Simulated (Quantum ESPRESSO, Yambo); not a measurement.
# Quasiparticle gap of SnS2 (1T monolayer) in Yambo, part 2 of 2

Aim: the G0W0 gap of SnS2 (1T monolayer) on PBE, step by step.

Quantum ESPRESSO 7.5 and Yambo 5.3.0; PBE and many-body steps on it, plane waves. Known limits of the many-body steps: not at the basis limit; exchange with frozen shells missing; no spin-orbit coupling.

So far. Step 3 (Bands along the symmetry lines): The gap is 1.556 eV, −0.064 eV from the run before at this level. Step 4 (Empty states on the mesh, 6×6×1 mesh, 96 bands): On this mesh the gap is 1.555 eV.

### Step 5. Conversion and set-up

This step: Yambo 5.3.0; conversion and set-up on PBE, plane waves, norm-conserving pseudopotentials.

The states are converted to the many-body program's format and the q mesh is built.

Launch:

```console
$ (cd o/x.save; p2y > p2y.log; mv SAVE ../..); yambo > setup.log
```

Output:

```text
 Yambo, version 5.3.0

 [02] CORE Variables Setup
 =========================

  [02.01] Unit cells
  ==================

  Cell kind             :  HCP
  Atoms in the cell     :  Sn  S
  number of Sn atoms    :  1
  number of S  atoms    :  2

  List of atomic masses
  Mass of Sn    :  118.7100
  Mass of S     :  32.06000

  List of atomic coordinates    : [cc]
  Sn1       :   0.00000   0.00000  14.17295  order 1
  S1       : -0.16110E-09   4.0423       16.970      order 2
  S2       :   3.50073   2.02115  11.37565  order 3

  Alat factors          :   7.00147   6.06345  28.34589 [a.u.]
  Direct lattice volume :   1203.37    [a.u.]
  Direct lattice vectors:  A[ 1 ]  A[ 2 ]  A[ 3 ]
   A[ 1 ]:   1.0000     -0.62332E-10   0.0000      [iru]
    7.0015     -0.37795E-09   0.0000      [cc]
   A[ 2 ]: -0.500000  1.000000  0.000000  [iru]
  -3.500733  6.063447  0.000000  [cc]
   A[ 3 ]:  0.000000  0.000000  1.000000  [iru]
    0.00000   0.00000  28.34589  [cc]

  Recip. lattice volume :  0.206130 [a.u.]
  Recip. lattice vectors:  B[ 1 ]  B[ 2 ]  B[ 3 ]
   B[ 1 ]:  1.000000  0.500000  0.000000  [iku]
   0.897410  0.518120 -0.000000  [cc]
   B[ 2 ]:  0.62332E-10   1.0000       0.0000      [iku]
   0.55937E-10   1.0362      -0.0000      [cc]
   B[ 3 ]:  0.000000  0.000000  1.000000  [iku]
  -0.000000 -0.000000  0.221661  [cc]

  [02.02] Symmetries
  ==================

  Inversion symmetry    : yes
  Spatial inversion     : yes
  Inversion index       :   7
  K-space Time-reversal : no
  Magnetic symmetries   : no
  Group table correct   : yes
  Symmetries units      :  [cc]

   [S  1]:   1.0000      0.34850E-26   0.0000     -0.10928E-15   1.0000       0.0000       0.0000       0.0000       1.0000
   [S  2]:   1.0000     -0.10796E-09   0.0000     -0.93498E-10  -1.0000       0.0000       0.0000       0.0000      -1.0000
   [S  3]: -0.500000  0.866025  0.000000 -0.866025 -0.500000  0.000000  0.000000  0.000000  1.000000
[...]
[S 11]:  0.500000  0.866025  0.000000  0.866025 -0.500000  0.000000  0.000000  0.000000  1.000000
   [S 12]:  0.500000 -0.866025  0.000000 -0.866025 -0.500000  0.000000  0.000000  0.000000  1.000000

  [02.03] Reciprocal space
  ========================

  nG shells         :   3919
  nG charge         :   83179
  nG WFs            :  12783
  nC WFs            :  10455
  G-vecs. in first 80 shells:  [ Number ]
     1    3    5    7    9   15   27   29   41
    53   55   67   79   81   93   95  101  113
   125  137  149  151  163  175  181  193  205
[...]
787   811   823   835   847   871   873   885
  ...
  Shell energy in first 80 shells:  [ mHa ]
[...]
4583.28      4604.27      4642.68      4688.69      4815.10      4832.07      4856.64      4930.34      4962.05
    5053.17      5120.17      5148.32      5225.14      5330.55      5352.00      5446.24      5527.54      5685.21
[...]
K/Q-points units:
  rlu = crystal or reduced units; cc = cartesian coordinates; iku = interal k-units

  K [1]          [rlu]:  0.000000  0.000000  0.000000
         WF components:  10387
  K [2]          [rlu]:  0.37768E-26  0.16667       0.0000
         WF components:  10387
  K [3]          [rlu]:  0.75536E-26  0.33333       0.0000
         WF components:  10378
  K [4]          [rlu]:  0.52571E-26 -0.50000       0.0000
         WF components:  10420
  K [5]          [rlu]:  0.166667  0.166667  0.000000
         WF components:  10391
  K [6]          [rlu]:  0.166667  0.333333  0.000000
         WF components:  10418
  K [7]          [rlu]:  0.333333  0.333333  0.000000
         WF components:  10455

  [02.05] Energies & Occupations
  ==============================

  [X] === General ===
  [X] Electronic Temperature                        :  0.000000  0.000000 [eV K]
  [X] Bosonic    Temperature                        :  0.000000  0.000000 [eV K]
  [X] Finite Temperature mode                       : no
  [X] El. density                                   :  0.14580E+24 [cm-3]
  [X] Fermi Level                                   : -1.765328 [eV]

  [X] === Gaps and Widths ===
  [X] Conduction Band Min                           :  1.555296 [eV]
  [X] Valence Band Max                              :  0.000000 [eV]
  [X] Filled Bands                                  :  13
  [X] Empty Bands                                   :   14   96
  [X] Direct Gap                                    :  1.791881 [eV]
  [X] Direct Gap localized at k                     :   4
  [X] Indirect Gap                                  :  1.555296 [eV]
  [X] Indirect Gap between kpts                     :   2   4
  [X] Last valence band width                       :  0.561654 [eV]
  [X] 1st conduction band width                     :  1.274580 [eV]

  E @ K [1]:  [eV]
  -20.75898 -20.75898 -20.72374 -20.70143 -20.70143 -13.22933 -11.54301  -4.81017
[...]
occ @ K [1]
[...]
E @ K [2]:  [eV]
[...]
occ @ K [2]
[...]
E @ K [3]:  [eV]
[...]
occ @ K [3]
[...]
E @ K [4]:  [eV]
[...]
occ @ K [4]
[...]
E @ K [5]:  [eV]
[...]
occ @ K [5]
[...]
E @ K [6]:  [eV]
[...]
occ @ K [6]
[...]
E @ K [7]:  [eV]
[...]
occ @ K [7]
[...]
0.000000  0.000000  0.000000  0.000000  0.000000  0.000000  0.000000  0.000000
   0.000000  0.000000  0.000000  0.000000  0.000000  0.000000  0.000000  0.000000

 [03] Transferred momenta grid and indexing
 ==========================================

 IBZ Q-points                                      :   7
 BZ  Q-points                                      :   36

 K/Q-points units:
 rlu = crystal or reduced units; cc = cartesian coordinates; iku = interal k-units

 Q [1]          [rlu]:  0.000000  0.000000  0.000000
 Q [2]          [rlu]: -0.21031E-16  0.16667       0.0000
 Q [3]          [rlu]: -0.42063E-16  0.33333       0.0000
 Q [4]          [rlu]:  0.63094E-16 -0.50000       0.0000
 Q [5]          [rlu]:  0.166667  0.166667  0.000000
 Q [6]          [rlu]:  0.166667  0.333333  0.000000
 Q [7]          [rlu]:  0.333333  0.333333  0.000000

  [03.01] X indexes
  =================

   [03.01.01] Sigma indexes
   ========================

 [06] Game Over & Game summary
```

Hardware: 1 MPI rank of Arm Neoverse V2, shared host.

### Step 6. Screening and self-energy, 6×6×1 mesh, 96 bands, screening to 129.3 eV

G0W0 replaces the xc potential by the self-energy, built once from these orbitals. Only a window of levels is corrected, while the sums run over the empty bands that the input names.

This step: G0W0 on PBE, plane waves, norm-conserving pseudopotentials.

File gw1.in:

```
HF_and_locXC
gw0
dyson
ppa
em1d
rim_cut
rim_w
RandQpts= 3000000
RandGvec= 100 RL
CUTGeo= "slab z"
RandGvecW= 9 RL
EXXRLvcs= 64 Ry
VXCRLvcs= 256 Ry
Chimod= "HARTREE"
% BndsRnXp
 1 | 96 |
%
NGsBlkXp= 9.5 Ry
% LongDrXp
 1 | 1 | 0 |
%
% GbndRnge
 1 | 96 |
%
DysSolver= "n"
ExtendOut
PPAPntXp= 27.21138 eV
% QPkrange
 1 | 7 | 9 | 17 |
%
```

Launch:

```console
$ OMP_NUM_THREADS=1 mpirun -n 4 yambo -F gw1.in -J gw1 -C gw1 > gw1.log
```

Output:

```text
 Yambo, version 5.3.0

 [02] CORE Variables Setup
 =========================

  [... cell, symmetries and grids as in the set-up ...]

  [02.05] Energies & Occupations
  ==============================

  [X] === General ===
  [X] Electronic Temperature                        :  0.000000  0.000000 [eV K]
  [X] Bosonic    Temperature                        :  0.000000  0.000000 [eV K]
  [X] Finite Temperature mode                       : no
  [X] El. density                                   :  0.14580E+24 [cm-3]
  [X] Fermi Level                                   : -1.765328 [eV]

  [X] === Gaps and Widths ===
  [X] Conduction Band Min                           :  1.555296 [eV]
  [X] Valence Band Max                              :  0.000000 [eV]
  [X] Filled Bands                                  :  13
  [X] Empty Bands                                   :   14   96
  [X] Direct Gap                                    :  1.791881 [eV]
  [X] Direct Gap localized at k                     :   4
  [X] Indirect Gap                                  :  1.555296 [eV]
  [X] Indirect Gap between kpts                     :   2   4
  [X] Last valence band width                       :  0.561654 [eV]
  [X] 1st conduction band width                     :  1.274580 [eV]

 [03] Transferred momenta grid and indexing
 ==========================================

 IBZ Q-points                                      :   7
 BZ  Q-points                                      :   36

 K/Q-points units:
 rlu = crystal or reduced units; cc = cartesian coordinates; iku = interal k-units

 Q [1]          [rlu]:  0.000000  0.000000  0.000000
 Q [2]          [rlu]: -0.21031E-16  0.16667       0.0000
 Q [3]          [rlu]: -0.42063E-16  0.33333       0.0000
 Q [4]          [rlu]:  0.63094E-16 -0.50000       0.0000
 Q [5]          [rlu]:  0.166667  0.166667  0.000000
 Q [6]          [rlu]:  0.166667  0.333333  0.000000
 Q [7]          [rlu]:  0.333333  0.333333  0.000000

 [04] Coloumb potential Random Integration (RIM)
 ===============================================

 Performing RIM of v_slab

  [04.01] RIM initialization
  ==========================

  * Diagonal components only detected *

  8 x (sBL volume)        :  0.045807 [a.u.]
  sBZ random points       :  3000000
  Points outside the sBZ  :  24000829
  RL volume               :  0.206130 [a.u.]
  Integrated volume       :  0.206123 [a.u.]

  [04.02] RIM integrals
  =====================

  Gamma point sphere radius             :  0.040552 [a.u.]
  Points outside the sphere             :  2398884
  [Int_sBZ(q=0) 1/q^2]*(Vol_sBZ)^(-1/3) =:  7.515208
                                 should be <:  7.795600

  Summary of Coulomb integrals for non-metallic bands |Q|[au] RIM/Bare

  Q [1] 0.100000E-4 0.964032 * Q [2] 0.172707 1.010411
  Q [5] 0.299137 1.028083 * Q [3] 0.345413 1.025717
  Q [6] 0.456939 1.018228 * Q [4] 0.518120 1.014889
  Q [7] 0.598273 1.011400
  Non-periodic chartesian directions : none
  Optical renormalization            :  28.34589 [au]
  Polarizability dimension           : length

 [05] Coloumb potential CutOffslab
 =================================

 Cut directionsZ
 Slab Cutoff:Z
 Symmetry test passed : yes

 [06] Dipoles
 ============

  [06.01] Setup: observables and procedures
  =========================================

  [WARNING] [x,Vnl] slows the Dipoles computation. To neglect it rename the ns.kb_pp file

 [07] Dynamic Dielectric Matrix (PPA)
 ====================================

 [WR./gw1//ndb.pp]---------------------------------------------------------------
  Brillouin Zone Q/K grids (IBZ/BZ)                :    7   36    7   36
  RL vectors                                       :  12797 [WF]
  Coulomb cutoff potential                         : slab z
  Electronic Temperature                           :  0.000000 [K]
  Bosonic    Temperature                           :  0.000000 [K]
  PPA    diel. fun.  energies                      : Perdew, Burke & Ernzerhof(X)+Perdew, Burke & Ernzerhof(C)
  wavefunctions                                    : Perdew, Burke & Ernzerhof(X)+Perdew, Burke & Ernzerhof(C)
  Global Gauge                                     : length
  X matrix size                                    :   677
  X band range                                     :    1   96
  X e/h energy range                               : -1.000000 -1.000000 [eV]
  X Time ordering                                  : R
  X Hxc Kernel                                     : HARTREE
  X Drude frequency                                :  0.000000  0.000000
  X poles                                          :  100.0000 [o/o]
  RL vectors in the sum                            :  12797
  [r,Vnl] included                                 : yes
  Field direction                                  :  0.707107E-5  0.707107E-5   0.00000
  BZ energy Double Grid                            : no
  BZ energy DbGd points                            : 0
  BZ Q point size factor                           : -1.000000
  X Optical Averaged directions                    : none

 [08] Local Exchange-Correlation + Non-Local Fock
 ================================================

 [VXC] Plane waves :   83179
 [EXS] Plane waves :  10399

 QP @ state[ 1 ] K range:   1   7
 QP @ state[ 1 ] b range:   9  17

 [xc] Functional : Perdew, Burke & Ernzerhof(X)+Perdew, Burke & Ernzerhof(C)
 [xc] LIBXC used to calculate xc functional
  PP Number of Atomic Species                      :  2
  NLCC RL compoments                               :   83179
  PP Number of Atomic Species                      :  2
  NLCC RL compoments                               :   83179

 [xc] E_xc :  -12.74476 [Ha]
      E_xc :  -25.48952 [Ry]

  Local XC kind (lXC) : Perdew, Burke & Ernzerhof(X)+Perdew, Burke & Ernzerhof(C)
  Non-Local XC kind (nlXC) : Hartree-Fock

  Corrections @ K [1] :  [eV]
 <9|nlXC|9> = -15.54488 -0.25941E-16 <9|lXC|9> = -12.14954  0.18882E-15
 <10|nlXC|10> = -16.04860  0.50460E-17 <10|lXC|10> = -13.18814 -0.40935E-33
 <11|nlXC|11> = -16.04859  0.66647E-17 <11|lXC|11> = -13.18814  0.37763E-15
 <12|nlXC|12> = -15.72379 -0.14092E-17 <12|lXC|12> = -13.41674 -0.18882E-15
 <13|nlXC|13> = -15.72379 -0.95424E-17 <13|lXC|13> = -13.41674  0.35403E-16
 <14|nlXC|14> = -9.005569  0.42135E-18 <14|lXC|14> = -12.30817  0.11192E-26
 <15|nlXC|15> = -6.773494 -0.50980E-17 <15|lXC|15> = -10.52249  0.28323E-15
 <16|nlXC|16> = -7.395601 -0.16126E-17 <16|lXC|16> = -11.56018  0.23602E-16
 <17|nlXC|17> = -7.395592  0.23712E-17 <17|lXC|17> = -11.56018  0.37763E-15

  Corrections @ K [2] :  [eV]
 <9|nlXC|9> = -15.60727  0.38821E-17 <9|lXC|9> = -12.24310  0.35403E-16
[...]
Corrections @ K [3] :  [eV]
[...]
Corrections @ K [4] :  [eV]
[...]
Corrections @ K [5] :  [eV]
[...]
Corrections @ K [6] :  [eV]
[...]
Corrections @ K [7] :  [eV]
[...]
<13|nlXC|13> = -15.62855 -0.19058E-16 <13|lXC|13> = -12.65717  0.18882E-15
 <14|nlXC|14> = -9.111829 -0.20392E-17 <14|lXC|14> = -12.76558  0.28323E-15
 <15|nlXC|15> = -6.490203 -0.17384E-17 <15|lXC|15> = -10.87789 -0.14161E-15
 <16|nlXC|16> = -6.490207 -0.91755E-18 <16|lXC|16> = -10.87789 -0.18882E-15
 <17|nlXC|17> = -7.216369 -0.15061E-17 <17|lXC|17> = -12.19202 -0.94408E-16

  [08.01] Hartree-Fock occupations report
  =======================================

  [Hartree-Fock] === General ===
  [Hartree-Fock] Electronic Temperature             :  0.000000  0.000000 [eV K]
  [Hartree-Fock] Bosonic    Temperature             :  0.000000  0.000000 [eV K]
  [Hartree-Fock] Finite Temperature mode            : no
  [Hartree-Fock] El. density                        :  0.14580E+24 [cm-3]
  [Hartree-Fock] Fermi Level                        : -1.765328 [eV]

  [Hartree-Fock] === Gaps and Widths ===
  [Hartree-Fock] Conduction Band Min                :  4.792533 [eV]
  [Hartree-Fock] Valence Band Max                   : -2.378353 [eV]
  [Hartree-Fock] Filled Bands                       :  13
  [Hartree-Fock] Empty Bands                        :   14   96
  [Hartree-Fock] Direct Gap                         :  7.533160 [eV]
  [Hartree-Fock] Direct Gap localized at k          :   4
  [Hartree-Fock] Indirect Gap                       :  7.170886 [eV]
  [Hartree-Fock] Indirect Gap between kpts          :   2   4
  [Hartree-Fock] Last valence band width            :  1.154683 [eV]
  [Hartree-Fock] 1st conduction band width          :  1.640693 [eV]

 [09] Dyson equation: Newton solver
 ==================================

  [09.01] RIM-W interpolation
  ===========================

  [WARNING] RIM-W works only for 2D semiconductors with slab cutoff
  Found compatible q grid: 2D
  q_min[ 1 ]:  0.16667      0.18708E-11   0.0000     [rlu]
   0.166667  0.083333  0.000000 [iku]
  q_min[ 2 ]:  0.21031E-16  0.16667       0.0000     [rlu]
   0.10389E-10  0.16667       0.0000     [iku]
  G-vectors :   9
  G-vectors loaded:   63
  Number of interpolated frequencies:  2

  Evaluating coefficients q = 0
  Evaluating coefficients q = 0

  [09.02] RIM-W integrals
  =======================

  8 x (sBL volume)        :  0.045807 [a.u.]
  sBZ random points       :  3000000
  Points outside the sBZ  :  24000829
  RL volume               :  0.206130 [a.u.]
  Integrated volume       :  0.206123 [a.u.]

  [09.03] RIM integrals
  =====================

  Comparison between head Wc = W - v averages: < Wc > [au] RIM-W/RIM

   < -Wc [Q = 1] > 0.287702E-1 0.270837E-4 * < -Wc [Q = 2] > 0.005048 0.004870
   < -Wc [Q = 3] > 0.959565E-3 0.941868E-3 * < -Wc [Q = 4] > 0.331618E-3 0.327981E-3
   < -Wc [Q = 5] > 0.001388 0.001359 * < -Wc [Q = 6] > 0.470298E-3 0.465548E-3
   < -Wc [Q = 7] > 0.229014E-3 0.227832E-3

  Comparison between head Wc = W - v averages: < Wc > [au] RIM-W/RIM

   < -Wc [G = 1,G`=0] > 0.287702E-1 0.270837E-4 * < -Wc [G = 2,G`=0] >-0.001886 0.000000
   < -Wc [G = 3,G`=0] >-0.001885 0.000000 * < -Wc [G = 4,G`=0] > 0.755256E-5  0.00000
   < -Wc [G = 5,G`=0] > 0.753561E-5  0.00000 * < -Wc [G = 6,G`=0] > 0.135883E-3  0.00000
   < -Wc [G = 7,G`=0] > 0.135902E-3  0.00000 * < -Wc [G = 8,G`=0] >-0.291261E-4  0.00000
   < -Wc [G = 9,G`=0] >-0.291274E-4  0.00000

 [10] G0W0 (W PPA)
 =================

 [  GW  ] Bands range     :    1   96
 [GW/PPA] G damping       :  0.100000 [eV]

 QP @ state[ 1 ] K range:   1   7
 QP @ state[ 1 ] b range:   9  17

  Sc/G bands                                       :    1   96
  Sc/G damping                                     :  0.100000 ev
  Sc bands terminator                              : no
  Sx RL components                                 :  10399

  QP @ state[ 1 ] K range                          :   1   7
  QP @ state[ 1 ] b range                          :   9  17
  GF energies kind                                 : Perdew, Burke & Ernzerhof(X)+Perdew, Burke & Ernzerhof(C)
  GF WF`s kind                                     : Perdew, Burke & Ernzerhof(X)+Perdew, Burke & Ernzerhof(C)
  Xs energies kind                                 : Perdew, Burke & Ernzerhof(X)+Perdew, Burke & Ernzerhof(C)
  Xs WF`s kind                                     : Perdew, Burke & Ernzerhof(X)+Perdew, Burke & Ernzerhof(C)

 [14] Game Over & Game summary
```

This step gave:

```yaml
g0w0_gap_on_the_mesh: 2.873 eV
starting_gap_on_the_mesh: 1.555 eV
k_of_the_valence_top: 0, 0.1667, 0
k_of_the_conduction_bottom: 0, -0.5, 0
least_direct_g0w0_gap_on_the_computed_points: 3.138 eV
z_at_the_valence_top: 0.7549
z_at_the_conduction_bottom: 0.7814
```

The gap on the mesh goes from 1.56 eV to 2.87 eV, a correction of +1.32 eV. The start differs from the 1.62 eV found before because the two sample other k points.

Limits: finite bands, cutoff and mesh; exchange with frozen shells missing; no spin-orbit coupling. v1 is the top filled band, c1 the lowest empty one. The levels before and after the correction (eV, zero at the valence-band top of each column):

```tsv
	conduction bottom	valence top
Kohn-Sham	1.56	0.00
G0W0	2.87	0.00
```

```tsv
	level	energy (eV)
Kohn-Sham	(0 0.167 0) v3	-1.019
Kohn-Sham	(0 0.167 0) v2	-0.611
Kohn-Sham	(0 0.167 0) v1	0.000
Kohn-Sham	(0 0.167 0) c1	2.830
Kohn-Sham	(0 0.167 0) c2	4.631
Kohn-Sham	(0 0.167 0) c3	5.605
Kohn-Sham	(0 -0.5 0) v3	-1.903
Kohn-Sham	(0 -0.5 0) v2	-0.432
Kohn-Sham	(0 -0.5 0) v1	-0.237
Kohn-Sham	(0 -0.5 0) c1	1.555
Kohn-Sham	(0 -0.5 0) c2	4.801
Kohn-Sham	(0 -0.5 0) c3	6.410
G0W0	(0 0.167 0) v3	-1.175
G0W0	(0 0.167 0) v2	-0.930
G0W0	(0 0.167 0) v1	0.000
G0W0	(0 0.167 0) c1	4.231
G0W0	(0 0.167 0) c2	5.760
G0W0	(0 0.167 0) c3	6.805
G0W0	(0 -0.5 0) v3	-2.272
G0W0	(0 -0.5 0) v2	-0.613
G0W0	(0 -0.5 0) v1	-0.265
G0W0	(0 -0.5 0) c1	2.873
G0W0	(0 -0.5 0) c2	5.984
G0W0	(0 -0.5 0) c3	7.902
```

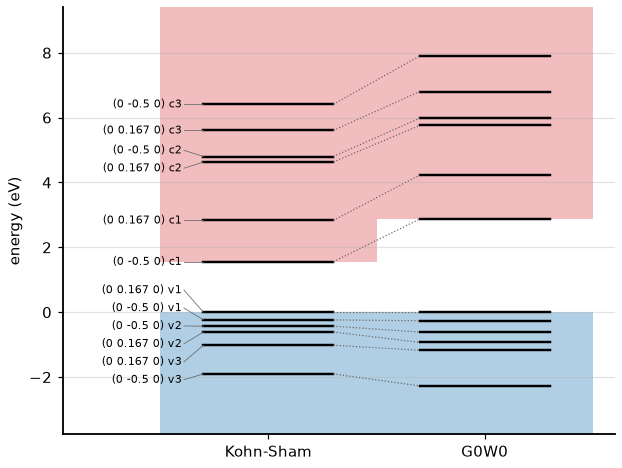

Levels before and after the correction. Shaded: valence and conduction bands.

### Step 7. Where the time went

Times are wall times on the hardware named with each run, good to a factor of about two.

```tsv
step	time	memory (GiB)
ground state	11 s	0.44
bands along the symmetry lines	7.8 s	0.33
empty states on the mesh	17 s	0.62
```

### Step 8. Outcome

| Quantity | Value |
| --- | --- |
| PBE gap | 1.56 eV, indirect |
| G0W0 gap on the mesh | 2.87 eV |
| GW settings | 6×6×1 mesh, 96 bands, screening to 129.3 eV, Godby-Needs plasmon pole |
| known limits | not at the basis limit; exchange with frozen shells missing; no spin-orbit coupling |

What this shows: G0W0 moves the gap on the mesh from 1.56 eV to 2.87 eV (+1.32 eV), with Z of 0.75 and 0.78 at the edges. The dearest step here is «screening and self-energy». Bands and cutoff are finite, so the gap is not at the basis limit. The miss can reach some tenths of an eV and take either sign; the mesh is an error of its own. The norm-conserving file of at least one element keeps a d shell over frozen s and p shells of the same row. Exchange with those shells is missing from the self-energy, an error of 0.3 to 0.9 eV in cases checked, whose sign depends on which edge lies on those atoms. The many-body steps are scalar-relativistic: spin-orbit coupling is not in them.

[Paths, hosts, dates, memory and timing lines, banners, echoed tables and standing remarks are left out of the program output.]

[Logs are printed without paths, hosts, clocks, repeated set-up lines and the standing remarks that a program may print on its own settings, such as how far it seeks lower states.]

[Runs of the session that timed out or met a known fault of the program may be left out.]

[Hosts, paths, dates, database ids (printed as entryN), source tags and the programs' standing remarks are cut or masked in the printed files.]
